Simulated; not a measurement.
**WH2Cl5F: nudged elastic band**

The run: nudged elastic band of WH2Cl5F. Method and program: RKS PBE/def2-SVP.

It belongs to a series of runs on one base structure; here: band between the two ends. Figures and captions count atoms from 1; the log counts them from 0 in places.

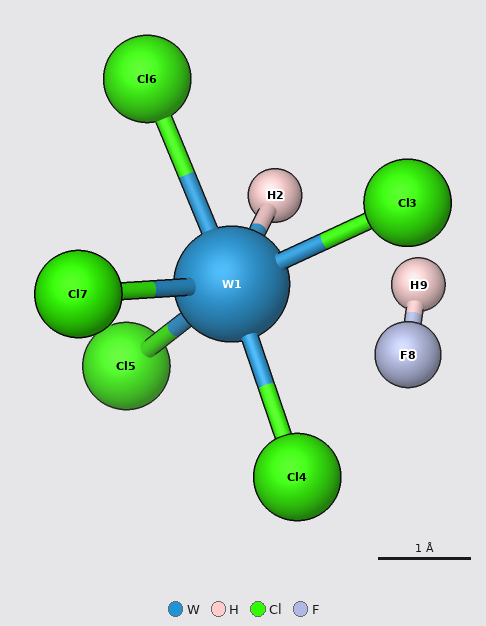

The input geometry (ball-and-stick view, seen at a tilt; atoms are numbered from 1 in the order of the input). Sticks mark near contacts. Bond lengths as drawn: Cl–W 2.29 to 2.43 Å, F–H 0.94 Å and H–W 1.69 Å.

**Summary**

| quantity | value |
| --- | --- |
| outcome | converged |
| highest image above the start | 0.328 eV |
| highest image above the end | 1.511 eV |
| hardware | 4 threads of Arm Neoverse V2, 24 GiB of memory available, shared host |
| wall time | 6.6 min (CPU time 25 min) |
| peak memory | 0.29 GiB |

Whether the highest image is a saddle point, and of what order, was not checked.

**The input**
```yaml
crystal:
  periodic: [false, false, false]
  atoms:
    - { symbol: W, position_ang: [0.100619, 0.11144, -0.290742] }
    - { symbol: H, position_ang: [0.325193, -0.555651, 1.243084] }
    - { symbol: Cl, position_ang: [2.400308, 0.078414, -0.245628] }
    - { symbol: Cl, position_ang: [0.191214, 2.318131, -1.020129] }
    - { symbol: Cl, position_ang: [-1.91328, 0.483117, 0.742199] }
    - { symbol: Cl, position_ang: [0.121011, -2.310672, -0.136362] }
    - { symbol: Cl, position_ang: [-0.69611, -0.504514, -2.36267] }
    - { symbol: F, position_ang: [0.734644, 1.635366, 1.818766] }
    - { symbol: H, position_ang: [0.894402, 0.992469, 2.488383] }
basis:
  gaussian: { orbitals: def2-SVP }
hamiltonian:
  xc: pbe
neb:
  order_check: false
  images: 8
  f_tol: 0.05
  max_iterations: 60
  climbing: false
  final_atoms:
    - { symbol: W, position_ang: [0.26179255, 0.34610104, -0.69018453] }
    - { symbol: H, position_ang: [-0.00688869, -0.28021877, 3.85579615] }
    - { symbol: Cl, position_ang: [2.40568091, 0.22498478, -1.56629331] }
    - { symbol: Cl, position_ang: [0.1082683, 2.55561273, -1.37761204] }
    - { symbol: Cl, position_ang: [-1.83176701, 0.50849974, 0.29110619] }
    - { symbol: Cl, position_ang: [0.46532276, -1.82241881, 0.10269649] }
    - { symbol: Cl, position_ang: [-0.6543882, -0.39517267, -2.67034811] }
    - { symbol: F, position_ang: [1.01504424, 0.9573148, 0.9283775] }
    - { symbol: H, position_ang: [0.39493615, 0.15339717, 3.36336267] }
  initial_path:
    images:
      - { positions_ang: [[0.100619, 0.11144, -0.290742], [0.325193, -0.555651, 1.243084], [2.400308, 0.078414, -0.245628], [0.191214, 2.318131, -1.020129], [-1.91328, 0.483117, 0.742199], [0.121011, -2.310672, -0.136362], [-0.69611, -0.504514, -2.36267], [0.734644, 1.635366, 1.818766], [0.894402, 0.992469, 2.488383]] }
      - { positions_ang: [[0.07386349, 0.0852977, -0.21997142], [0.29343579, -0.42732766, 1.43076515], [2.39103807, 0.06598727, -0.23681488], [0.13727827, 2.33263714, -0.79380025], [-2.02102999, 0.36800335, 0.63535927], [0.09677192, -2.32959141, -0.09337025], [-0.59765989, -0.40096287, -2.35999671], [0.88980935, 1.60341646, 1.53594714], [0.89449399, 0.95064003, 2.33878294]] }
      - { positions_ang: [[0.04710797, 0.0591554, -0.14920083], [0.26167858, -0.29900433, 1.61844629], [2.38176814, 0.05356054, -0.22800176], [0.08334254, 2.34714329, -0.5674715], [-2.12877997, 0.2528897, 0.52851954], [0.07253285, -2.34851083, -0.0503785], [-0.49920977, -0.29741174, -2.35732341], [1.0449747, 1.57146691, 1.25312829], [0.89458597, 0.90881106, 2.18918288]] }
      - { positions_ang: [[0.02035246, 0.03301309, -0.07843025], [0.22992137, -0.17068099, 1.80612744], [2.37249821, 0.04113381, -0.21918864], [0.02940681, 2.36164943, -0.34114274], [-2.23652996, 0.13777605, 0.42167981], [0.04829377, -2.36743024, -0.00738675], [-0.40075966, -0.1938606, -2.35465012], [1.20014005, 1.53951737, 0.97030943], [0.89467796, 0.86698209, 2.03958282]] }
      - { positions_ang: [[-0.00640306, 0.00687079, -0.00765966], [0.19816416, -0.04235766, 1.99380858], [2.36322828, 0.02870708, -0.21037551], [-0.02452892, 2.37615557, -0.11481399], [-2.34427995, 0.0226624, 0.31484008], [0.02405469, -2.38634966, 0.035605], [-0.30230955, -0.09030947, -2.35197683], [1.3553054, 1.50756782, 0.68749057], [0.89476994, 0.82515312, 1.88998276]] }
      - { positions_ang: [[0.01150512, 0.03294424, -0.05204217], [0.16126619, -0.01175408, 2.28410993], [2.36382527, 0.04499272, -0.3571161], [-0.03374511, 2.40254243, -0.15453433], [-2.33522295, 0.0254827, 0.26471866], [0.06231156, -2.3320993, 0.06216706], [-0.29767379, -0.07816043, -2.38616329], [1.38646098, 1.4322288, 0.58855852], [0.83927374, 0.73192292, 1.98720272]] }
      - { positions_ang: [[0.07407697, 0.11123344, -0.21157776], [0.11922747, -0.07887025, 2.67703149], [2.37428918, 0.08999073, -0.65941041], [0.00175825, 2.44081001, -0.46030376], [-2.20935897, 0.14623696, 0.27131554], [0.16306436, -2.20467918, 0.07229941], [-0.38685239, -0.15741349, -2.45720949], [1.29360679, 1.3135003, 0.67351326], [0.72818934, 0.58729148, 2.33124271]] }
      - { positions_ang: [[0.13664883, 0.18952264, -0.37111335], [0.07718875, -0.14598642, 3.06995304], [2.38475309, 0.13498875, -0.96170471], [0.0372616, 2.47907758, -0.76607318], [-2.08349498, 0.26699122, 0.27791242], [0.26381716, -2.07725906, 0.08243177], [-0.476031, -0.23666655, -2.5282557], [1.20075261, 1.1947718, 0.75846801], [0.61710495, 0.44266004, 2.67528269]] }
      - { positions_ang: [[0.19922069, 0.26781184, -0.53064894], [0.03515003, -0.2131026, 3.4628746], [2.395217, 0.17998677, -1.26399901], [0.07276495, 2.51734515, -1.07184261], [-1.957631, 0.38774548, 0.28450931], [0.36456996, -1.94983894, 0.09256413], [-0.5652096, -0.31591961, -2.59930191], [1.10789842, 1.0760433, 0.84342276], [0.50602055, 0.2980286, 3.01932268]] }
      - { positions_ang: [[0.26179255, 0.34610104, -0.69018453], [-0.00688869, -0.28021877, 3.85579615], [2.40568091, 0.22498478, -1.56629331], [0.1082683, 2.55561273, -1.37761204], [-1.83176701, 0.50849974, 0.29110619], [0.46532276, -1.82241881, 0.10269649], [-0.6543882, -0.39517267, -2.67034811], [1.01504424, 0.9573148, 0.9283775], [0.39493615, 0.15339717, 3.36336267]] }
```

Command:
```bash
dft run input.yaml --threads 4 --pin off --max-ram 5120MiB --backend cpu --events-out ev --progress --plain --runs-dir out
```

**Output**
```
Engine: dft, aarch64-unknown-linux-gnu
Functional definition: PBE
  parameter kappa = 0.804
  parameter beta = 0.06672455060314922
  exchange = pbe_x(kappa = kappa, mu = beta*pi^2/3)
  correlation = pbe_c(beta = beta)
1546 factors; their error is unknown
mean field evaluation 1: about -67141.4961 eV, gradient 4.0e1 eV
mean field evaluation 2: about -66991.2951 eV, gradient 2.2e2 eV
mean field evaluation 4: about -67144.0982 eV, gradient 1.6e1 eV
mean field evaluation 8: about -67144.9468 eV, gradient 5.9e-1 eV
mean field evaluation 16: about -67144.8489 eV, gradient 4.1e-3 eV
mean field -67144.84892982 eV, -2467.5276857578 hartree, gradient 6.8e-5 eV, S^2 0.000000; 1 other end points of the search recorded, 0 dependent functions left out
the calculation of the forces begins
reference -67144.84900198 eV, -2467.5276884094 hartree; 55, 55 occupied and 91, 91 virtual orbitals, 1546 factors
1546 factors; their error is unknown
mean field evaluation 32: about -67146.0049 eV, gradient 6.3e0 eV
mean field -67146.03213678 eV, -2467.5711678114 hartree, gradient 7.1e-5 eV, S^2 0.000000; 0 other end points of the search recorded, 0 dependent functions left out
[... from here on the field's lines of each further geometry are left out, up to the last ...]
NEB iter   1: max|band force component| = 6.964e0 eV/Å  barrier→ = 6.5310 eV  barrier← = 7.7142 eV  Δτ_max = 0.2000 Å  (1244 SCF iters)
NEB iter   2: max|band force component| = 3.793e0 eV/Å  barrier→ = 3.3469 eV  barrier← = 4.5301 eV  Δτ_max = 0.2000 Å  (359 SCF iters)
NEB iter   3: max|band force component| = 2.551e0 eV/Å  barrier→ = 2.1204 eV  barrier← = 3.3037 eV  Δτ_max = 0.1999 Å  (338 SCF iters)
NEB iter   4: max|band force component| = 1.662e0 eV/Å  barrier→ = 1.1380 eV  barrier← = 2.3212 eV  Δτ_max = 0.2000 Å  (328 SCF iters)
NEB iter   5: max|band force component| = 2.629e0 eV/Å  barrier→ = 1.0420 eV  barrier← = 2.2252 eV  Δτ_max = 0.0990 Å  (321 SCF iters)
NEB iter   6: max|band force component| = 1.049e0 eV/Å  barrier→ = 0.7444 eV  barrier← = 1.9276 eV  Δτ_max = 0.1928 Å  (310 SCF iters)
NEB iter   7: max|band force component| = 8.340e-1 eV/Å  barrier→ = 0.5981 eV  barrier← = 1.7813 eV  Δτ_max = 0.1952 Å  (314 SCF iters)
NEB iter   8: max|band force component| = 8.212e-1 eV/Å  barrier→ = 0.3527 eV  barrier← = 1.5359 eV  Δτ_max = 0.1975 Å  (299 SCF iters)
NEB iter   9: max|band force component| = 1.208e0 eV/Å  barrier→ = 0.3694 eV  barrier← = 1.5526 eV  Δτ_max = 0.1005 Å  (299 SCF iters)
NEB iter  10: max|band force component| = 3.870e-1 eV/Å  barrier→ = 0.3075 eV  barrier← = 1.4908 eV  Δτ_max = 0.1991 Å  (291 SCF iters)
NEB iter  11: max|band force component| = 3.210e-1 eV/Å  barrier→ = 0.3250 eV  barrier← = 1.5082 eV  Δτ_max = 0.1963 Å  (292 SCF iters)
NEB iter  12: max|band force component| = 3.424e-1 eV/Å  barrier→ = 0.3699 eV  barrier← = 1.5531 eV  Δτ_max = 0.1001 Å  (296 SCF iters)
NEB iter  13: max|band force component| = 2.545e-1 eV/Å  barrier→ = 0.3728 eV  barrier← = 1.5560 eV  Δτ_max = 0.0999 Å  (271 SCF iters)
NEB iter  14: max|band force component| = 3.977e-1 eV/Å  barrier→ = 0.4158 eV  barrier← = 1.5990 eV  Δτ_max = 0.0500 Å  (290 SCF iters)
NEB iter  15: max|band force component| = 1.675e-1 eV/Å  barrier→ = 0.4199 eV  barrier← = 1.6031 eV  Δτ_max = 0.1018 Å  (266 SCF iters)
NEB iter  16: max|band force component| = 1.562e-1 eV/Å  barrier→ = 0.4191 eV  barrier← = 1.6023 eV  Δτ_max = 0.1007 Å  (274 SCF iters)
NEB iter  17: max|band force component| = 3.352e-1 eV/Å  barrier→ = 0.3966 eV  barrier← = 1.5798 eV  Δτ_max = 0.0507 Å  (286 SCF iters)
NEB iter  18: max|band force component| = 2.179e-1 eV/Å  barrier→ = 0.3574 eV  barrier← = 1.5406 eV  Δτ_max = 0.0509 Å  (270 SCF iters)
NEB iter  19: max|band force component| = 1.167e-1 eV/Å  barrier→ = 0.3327 eV  barrier← = 1.5159 eV  Δτ_max = 0.0508 Å  (271 SCF iters)
the calculation of the forces begins
reference -67146.03373892 eV, -2467.5712266889 hartree; 55, 55 occupied and 91, 91 virtual orbitals, 1546 factors
1546 factors; their error is unknown
mean field evaluation 1728: about -67138.8705 eV, gradient 5.1e1 eV
mean field -67144.52081310 eV, -2467.5156276905 hartree, gradient 1.7e-5 eV, S^2 0.000000; 2 other end points of the search recorded, 0 dependent functions left out
the calculation of the forces begins
reference -67144.52088616 eV, -2467.5156303756 hartree; 55, 55 occupied and 91, 91 virtual orbitals, 1546 factors
NEB iter  20: max|band force component| = 3.168e-2 eV/Å  barrier→ = 0.3281 eV  barrier← = 1.5113 eV  Δτ_max = 0.0000 Å  (598 SCF iters)
```

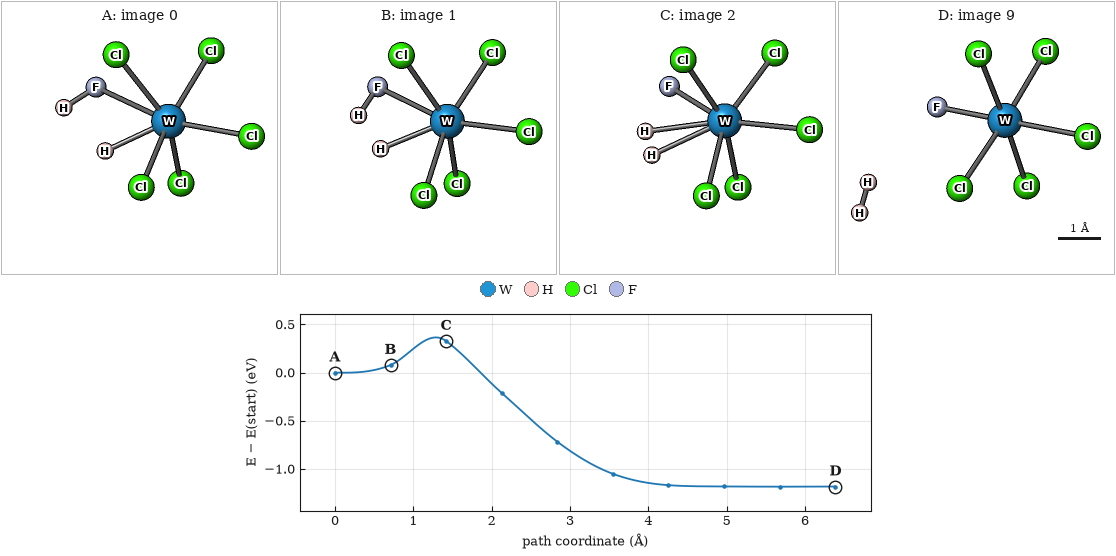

Images of the last band (counted from 0; ball-and-stick, seen at a tilt) above the energy along the path; the line is a cubic interpolation that uses the forces. The highest image is number 2, 0.328 eV above the start and 1.511 eV above the end; the end lies 1.183 eV below the start. The path is 6.39 Å long. The band converged in 20 iterations.

```
Total energy: -67144.52088616 eV, -2467.5156303756 hartree
Atom 0 at     0.162665     0.321150    -0.064800 Å, force     0.028297     0.120664     0.079618 eV/Å
Atom 1 at     0.534921    -0.558920     1.614011 Å, force     0.073903    -0.109960     0.345094 eV/Å
Atom 2 at     2.445662     0.114598    -0.290096 Å, force     0.044626    -0.006645    -0.035035 eV/Å
Atom 3 at     0.048379     2.418062    -1.044788 Å, force    -0.019788     0.062767    -0.138090 eV/Å
Atom 4 at    -1.952299     0.453915     0.840486 Å, force    -0.042367    -0.029423    -0.013191 eV/Å
Atom 5 at     0.014279    -2.102345     0.112765 Å, force     0.019769     0.166427     0.062983 eV/Å
Atom 6 at    -0.414129    -0.317819    -2.233145 Å, force     0.012160     0.143923     0.049168 eV/Å
Atom 7 at     0.656059     1.668145     1.439005 Å, force    -0.080398     0.040662    -0.348830 eV/Å
Atom 8 at     0.662465     0.251313     1.863462 Å, force    -0.036203    -0.388416    -0.001717 eV/Å
Dipole moment:     0.032779    -0.073858     0.140246 e Å
this run last wrote the band of iteration 20 to [file]
```

**The last band as extended XYZ (Å, eV, eV/Å)**
```
9
Properties=species:S:1:pos:R:3:forces:R:3 image=0 energy=-67144.84893
W     0.1006    0.1114   -0.2907    0.0106   0.0089  -0.0227
H     0.3252   -0.5557    1.2431    0.0127  -0.0113   0.0107
Cl    2.4003    0.0784   -0.2456   -0.0161   0.0251  -0.0050
Cl    0.1912    2.3181   -1.0201    0.0051  -0.0219   0.0176
Cl   -1.9133    0.4831    0.7422   -0.0024  -0.0024   0.0025
Cl    0.1210   -2.3107   -0.1364   -0.0191   0.0040   0.0286
Cl   -0.6961   -0.5045   -2.3627    0.0053   0.0036  -0.0278
F     0.7346    1.6354    1.8188    0.0074  -0.0193   0.0154
H     0.8944    0.9925    2.4884   -0.0035   0.0135  -0.0193
9
Properties=species:S:1:pos:R:3:forces:R:3 image=1 energy=-67144.77052
W     0.1202    0.1877   -0.1944   -0.0411  -0.0849  -0.0597
H     0.4620   -0.5189    1.3527   -0.0345   0.0171  -0.1538
Cl    2.4145    0.1322   -0.2844   -0.0043   0.0189   0.0035
Cl    0.0879    2.3731   -0.9870    0.0152  -0.0110   0.0394
Cl   -1.9168    0.4891    0.8258    0.0191   0.0092  -0.0088
Cl   -0.0326   -2.2271    0.0452   -0.0173  -0.0656  -0.0479
Cl   -0.4554   -0.4641   -2.3197   -0.0222  -0.0716  -0.0469
F     0.7298    1.5950    1.7311    0.0430  -0.0566   0.1637
H     0.7485    0.6811    2.0678    0.0421   0.2444   0.1106
9
Properties=species:S:1:pos:R:3:forces:R:3 image=2 energy=-67144.52081
W     0.1627    0.3211   -0.0648    0.0283   0.1207   0.0796
H     0.5349   -0.5589    1.6140    0.0739  -0.1100   0.3451
Cl    2.4457    0.1146   -0.2901    0.0446  -0.0066  -0.0350
Cl    0.0484    2.4181   -1.0448   -0.0198   0.0628  -0.1381
Cl   -1.9523    0.4539    0.8405   -0.0424  -0.0294  -0.0132
Cl    0.0143   -2.1023    0.1128    0.0198   0.1664   0.0630
Cl   -0.4141   -0.3178   -2.2331    0.0122   0.1439   0.0492
F     0.6561    1.6681    1.4390   -0.0804   0.0407  -0.3488
H     0.6625    0.2513    1.8635   -0.0362  -0.3884  -0.0017
9
Properties=species:S:1:pos:R:3:forces:R:3 image=3 energy=-67145.06013
W     0.1432    0.4068   -0.1562   -0.0195   0.0905  -0.1239
H     0.6254   -0.7061    1.9804    0.0949  -0.1591   0.4104
Cl    2.4223    0.1188   -0.3661   -0.0123   0.0242  -0.0667
Cl    0.0052    2.4768   -1.2288   -0.0428   0.0498  -0.1931
Cl   -1.9605    0.4750    0.7886   -0.0184   0.0011  -0.0699
Cl    0.0161   -1.9610    0.1030   -0.0058   0.1565  -0.0269
Cl   -0.4518   -0.2378   -2.3156   -0.0250   0.0913  -0.0908
F     0.6082    1.6598    1.2144   -0.0530   0.0081  -0.2330
H     0.7500    0.0158    2.2172    0.0818  -0.2624   0.3940
9
Properties=species:S:1:pos:R:3:forces:R:3 image=4 energy=-67145.56609
W     0.1003    0.4459   -0.3297   -0.0554   0.0282  -0.1539
H     0.7180   -0.7859    2.3697    0.0826  -0.1013   0.3337
Cl    2.3807    0.1469   -0.5600   -0.0158   0.0615  -0.1629
Cl    0.0059    2.5328   -1.3484   -0.0035   0.0809  -0.0815
Cl   -2.0095    0.5590    0.6118   -0.0341   0.0319  -0.1595
Cl    0.0320   -1.8349    0.2074    0.0064   0.1154   0.0601
Cl   -0.5156   -0.2601   -2.4438   -0.0375   0.0181  -0.1244
F     0.5985    1.5038    1.1581   -0.0195  -0.1441  -0.0307
H     0.8477   -0.0596    2.5718    0.0768  -0.0906   0.3191
9
Properties=species:S:1:pos:R:3:forces:R:3 image=5 energy=-67145.89995
W     0.0792    0.4561   -0.4559   -0.0183   0.0240  -0.0619
H     0.7688   -0.8224    2.7541    0.0396  -0.0373   0.1572
Cl    2.3569    0.2053   -0.8038   -0.0163   0.0300  -0.1186
Cl    0.0524    2.5686   -1.4136    0.0050   0.0383   0.0011
Cl   -2.1007    0.6572    0.3062   -0.0323   0.0372  -0.1143
Cl    0.0593   -1.7173    0.3621    0.0189   0.0338   0.0437
Cl   -0.5172   -0.3455   -2.5343   -0.0116  -0.0107  -0.0375
F     0.5684    1.3196    1.1492   -0.0135  -0.0811  -0.0047
H     0.8909   -0.0736    2.8729    0.0285  -0.0341   0.1351
9
Properties=species:S:1:pos:R:3:forces:R:3 image=6 energy=-67146.01790
W     0.0615    0.4595   -0.5724   -0.0094  -0.0093  -0.0251
H     0.8721   -0.8418    3.2441    0.0086  -0.0072   0.0459
Cl    2.3357    0.2092   -0.9488    0.0032   0.0070  -0.0216
Cl    0.1270    2.5950   -1.4754    0.0043   0.0094   0.0038
Cl   -2.1741    0.7410   -0.0244   -0.0073   0.0023  -0.0205
Cl    0.0094   -1.6504    0.3854   -0.0035   0.0082  -0.0080
Cl   -0.4640   -0.4078   -2.6430   -0.0021  -0.0017   0.0051
F     0.4930    1.2208    1.0981   -0.0009  -0.0026  -0.0019
H     0.8974   -0.0774    3.1733    0.0071  -0.0060   0.0224
9
Properties=species:S:1:pos:R:3:forces:R:3 image=7 energy=-67146.03101
W     0.1101    0.4533   -0.6954   -0.0019  -0.0056  -0.0054
H     0.6727   -0.8047    3.7222    0.0013   0.0063   0.0062
Cl    2.3683    0.2021   -1.1590    0.0049   0.0137   0.0007
Cl    0.1679    2.6004   -1.5713    0.0101  -0.0020   0.0013
Cl   -2.1137    0.7546   -0.1119   -0.0058  -0.0171  -0.0039
Cl    0.0855   -1.6533    0.2708   -0.0153   0.0050   0.0088
Cl   -0.4757   -0.4204   -2.7467   -0.0051   0.0072   0.0040
F     0.5846    1.1772    0.9797    0.0131  -0.0035   0.0023
H     0.7582   -0.0611    3.5484   -0.0013  -0.0040  -0.0140
9
Properties=species:S:1:pos:R:3:forces:R:3 image=8 energy=-67146.03367
W     0.1921    0.3903   -0.6854   -0.0053  -0.0003   0.0002
H     0.3630   -0.4981    3.8486   -0.0021   0.0057   0.0043
Cl    2.4134    0.1863   -1.3187    0.0014  -0.0006  -0.0024
Cl    0.1718    2.5761   -1.4600    0.0002   0.0045   0.0024
Cl   -1.9887    0.6343    0.0639    0.0011   0.0022  -0.0019
Cl    0.2510   -1.7531    0.1933   -0.0017  -0.0006  -0.0040
Cl   -0.5312   -0.3939   -2.7278    0.0043  -0.0054   0.0000
F     0.7834    1.0453    0.9828   -0.0045   0.0019  -0.0015
H     0.5033    0.0609    3.3401    0.0067  -0.0074   0.0028
9
Properties=species:S:1:pos:R:3:forces:R:3 image=9 energy=-67146.03214
W     0.2618    0.3461   -0.6902   -0.0007  -0.0009  -0.0011
H    -0.0069   -0.2802    3.8558    0.0206   0.0216  -0.0182
Cl    2.4057    0.2250   -1.5663    0.0001  -0.0015   0.0007
Cl    0.1083    2.5556   -1.3776    0.0000   0.0035   0.0012
Cl   -1.8318    0.5085    0.2911   -0.0010  -0.0012  -0.0007
Cl    0.4653   -1.8224    0.1027   -0.0014  -0.0001  -0.0033
Cl   -0.6544   -0.3952   -2.6703    0.0025  -0.0009  -0.0004
F     1.0150    0.9573    0.9284   -0.0022  -0.0013   0.0011
H     0.3949    0.1534    3.3634   -0.0178  -0.0191   0.0207
```
